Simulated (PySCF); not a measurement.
## NMR shielding calculation of C₄H₂F₃NS

The run: NMR shielding calculation of C₄H₂F₃NS. Method and program: GIAO BLYP/pcSseg-1 NMR shielding, non-relativistic, gas phase (PySCF 2.14.0).

Some settings of this run were made unusual or wrong on purpose. The geometry comes from this level: GFN2-xTB.

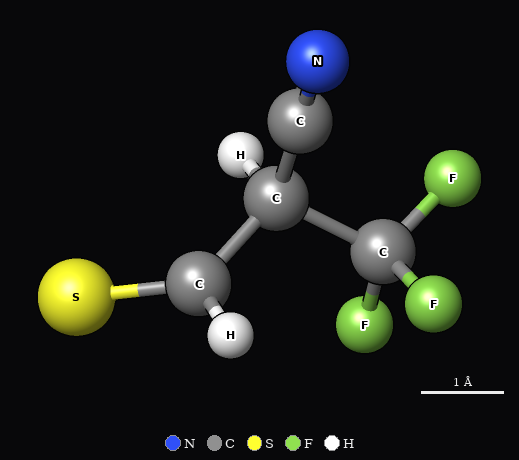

Fig. 1: The structure (ball-and-stick view, seen at an oblique angle). Bond lengths as drawn: C–C 1.45 to 1.54 Å, C–F 1.33 to 1.34 Å, C–H 1.09 to 1.10 Å, C–N 1.14 Å and C–S 1.61 Å.

Input:
```
{"job": {"kind": "nmr", "xc": "BLYP", "basis": "pcSseg-1", "pop": true, "scf": {"conv": 0.001, "max_cycle": 88}}, "charge": 0, "multiplicity": 1}
N      0.672686     2.605264     0.346484
C      0.427122     1.493345     0.397779
C      0.140595     0.069954     0.445345
C      1.246298    -0.683700    -0.249162
S      2.236587    -1.686802     0.520105
C     -1.203528    -0.192664    -0.250885
F     -2.209780     0.438100     0.358221
F     -1.499294    -1.496997    -0.244361
F     -1.196068     0.200282    -1.526942
H      0.050843    -0.248664     1.491446
H      1.339964    -0.495447    -1.313993
```

The first line tells a small driver script what to run in PySCF; the rest is the geometry in Å.

Launch command:
```bash
OMP_NUM_THREADS=1 python <driver script> task.json out
```

What the program printed:
```
final grid: 113128 points
cycle   1  E = -905.7311867651  dE =  1.415e+00  |g| = 1.059e+00  |ddm| = 3.294e+00
cycle   2  E = -904.7211291063  dE =  1.010e+00  |g| = 2.551e+00  |ddm| = 2.621e+00
cycle   3  E = -905.8535557716  dE = -1.132e+00  |g| = 5.641e-01  |ddm| = 2.162e+00
cycle   4  E = -905.9211381322  dE = -6.758e-02  |g| = 1.596e-01  |ddm| = 5.003e-01
cycle   5  E = -905.9261546817  dE = -5.017e-03  |g| = 6.567e-02  |ddm| = 1.888e-01
cycle   6  E = -905.9270024993  dE = -8.478e-04  |g| = 3.427e-02  |ddm| = 8.049e-02
cycle   7  E = -905.9272949787  dE = -2.925e-04  |g| = 6.142e-03  |ddm| = 3.392e-02
converged SCF energy = -905.9272949787

GIAO shielding tensors (ppm)
atom      isotropic    diamagn.    paramagn.     s11        s22        s33       span
  0 N      -58.246     341.217    -399.464   -224.644   -218.968    268.874    493.519
  1 C       68.333     260.466    -192.133    -44.090    -36.681    285.768    329.859
  2 C      115.414     250.742    -135.329     98.557    110.930    136.754     38.197
  3 C      -67.412     252.826    -320.238   -234.659    -95.558    127.981    362.640
  4 S     -837.282    1055.293   -1892.575  -2641.547   -492.332    622.035   3263.582
  5 C       38.811     240.555    -201.744     30.093     40.913     45.428     15.335
  6 F      223.652     472.642    -248.990    151.164    207.980    311.811    160.647
  7 F      226.877     473.689    -246.811    150.356    224.584    305.693    155.337
  8 F      235.592     474.879    -239.287    161.188    233.302    312.285    151.098
  9 H       27.559      29.687      -2.128     25.651     27.311     29.717      4.066
 10 H       20.706      29.389      -8.683     15.956     20.714     25.448      9.492
```

What the run reported:

| quantity | value |
| --- | --- |
| outcome | converged |
| total energy | −905.927295 hartree |
| HOMO | −6.14 eV |
| LUMO | −4.14 eV |
| dipole moment | 2.07 D |
| isotropic shielding, N | −58.2 ppm |
| isotropic shielding, C | −67.4 to 115.4 ppm |
| isotropic shielding, S | −837.3 ppm |
| isotropic shielding, F | 223.7 to 235.6 ppm |
| isotropic shielding, H | 20.7 to 27.6 ppm |
| hardware | 1 CPU thread, shared host |
| wall time | 21 s |
| peak memory | 0.7 GiB |

Diagnosis:

Some settings of this run were drawn to be unusual or wrong. It converged; results that depend on the unusual settings are not reference values.

Hardware used: one thread of Arm Neoverse V1. The machine was shared with other jobs.
